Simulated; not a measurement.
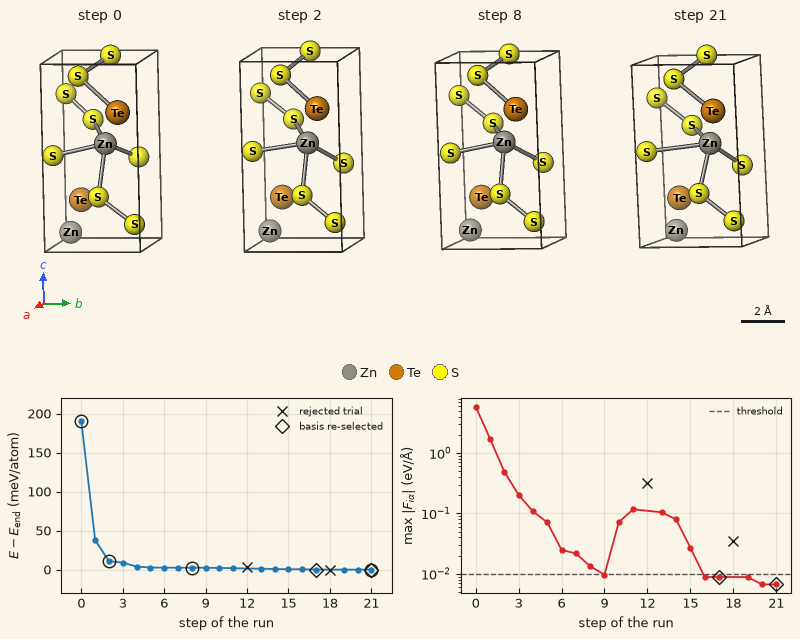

Frames of a relaxation of a crystal of ZnTeS$_{4}$ (built on the WOF4-79 type type), marked on the history of the run. Style: ball-and-stick. Shown: the cell of the calculation, reduced to other axes, slightly off an axis. Lengths and directions refer to the drawn axes.

Case: shaken.

Level of theory: DFT, PBEsol, plane waves, PAW. Settings: plane-wave cutoff 420 eV; k-point mesh 4 × 2 × 4; occupations fermi dirac; smearing width 0.05 eV; no spin polarisation; cell and atoms relaxed; force threshold 0.01 eV/Å; at most 120 steps.

### What happens along the run?

The largest move relative to the cell is that of a Zn atom, 0.40 Å roughly along [−2 1 0]. By element the largest moves are Zn 0.40 Å, S 0.35 Å, Te 0.17 Å. The drawn cell changes as follows: a 5.350 → 5.427 Å (+1.4 %), b 5.459 → 5.663 Å (+3.7 %), c 9.056 → 8.904 Å (−1.7 %), α 83.1° → 82.9°, β 83.1° → 78.1°, γ 66.1° → 70.8°; the volume changes by +5.6 %. Some distances before and after: S–Zn 2.533 → 2.992 Å, Te–Zn 2.286 → 2.606 Å, S–S 1.803 → 2.112 Å, S–Te 2.519 → 2.761 Å. Bond angles that change, for instance: Zn–S–S 141.4° → 120.1°, Zn–S–Te 118.3° → 100.8°, Zn–S–S 133.0° → 116.6°. The space group stays P1 (No. 1). After 17 accepted moves (21 points after the start) the energy has fallen by 190 meV per atom. Largest force component: 5.9 eV/Å at the start, 0.0067 eV/Å at the end. The pressure goes from 9.05 to 0.00 GPa. The line search rejected the trial steps at points 12, 18 of the run. The SCF was repeated twice at an unchanged geometry on a basis and grid sized afresh for the cell, which shifted the energy by 0.4 meV per atom at most. From step 0 to 2: an S atom moves most (0.38 Å), volume +5.6 %, energy −179 meV per atom. From step 2 to 8: an S atom moves most (0.14 Å), volume −0.7 %, energy −8.5 meV per atom. From step 8 to 21: a Zn atom moves most (0.31 Å), volume +0.7 %, energy −2.4 meV per atom.

```csv
step,"E − E(0), meV/atom","largest force component, eV/Å","pressure, GPa","volume, Å³/atom",note
0,0.00,5.8756,9.05,19.938,
1,-152.21,1.7374,1.91,20.730,
2,-179.11,0.4926,0.52,21.047,
3,-181.08,0.2028,-0.05,20.900,
4,-186.03,0.1079,0.07,20.891,
5,-187.31,0.0713,-0.14,20.916,
6,-187.46,0.0249,-0.02,20.889,
7,-187.52,0.0217,0.00,20.885,
8,-187.56,0.0133,-0.01,20.889,
9,-187.60,0.0097,0.00,20.888,
10,-187.81,0.0715,0.09,20.873,
11,-188.23,0.1169,0.09,20.870,
12,-186.52,0.3189,-0.06,20.934,rejected
13,-188.79,0.1046,-0.24,21.037,
14,-189.18,0.0798,-0.08,21.061,
15,-189.44,0.0271,-0.01,21.026,
16,-189.53,0.0088,0.01,21.013,
17,-189.96,0.0088,0.03,21.013,"same geometry, new basis"
18,-189.92,0.0351,-0.12,21.089,rejected
19,-189.97,0.0088,0.01,21.032,
20,-189.98,0.0067,0.00,21.045,
21,-189.98,0.0067,0.00,21.045,"same geometry, new basis"
```

The PBEsol relaxation behind this (12 atoms in its input) needed 66 s on one NVIDIA H100 GPU, with 2 threads of AMD EPYC 7R13 (Zen 3). The host was shared, and the program was a development build.
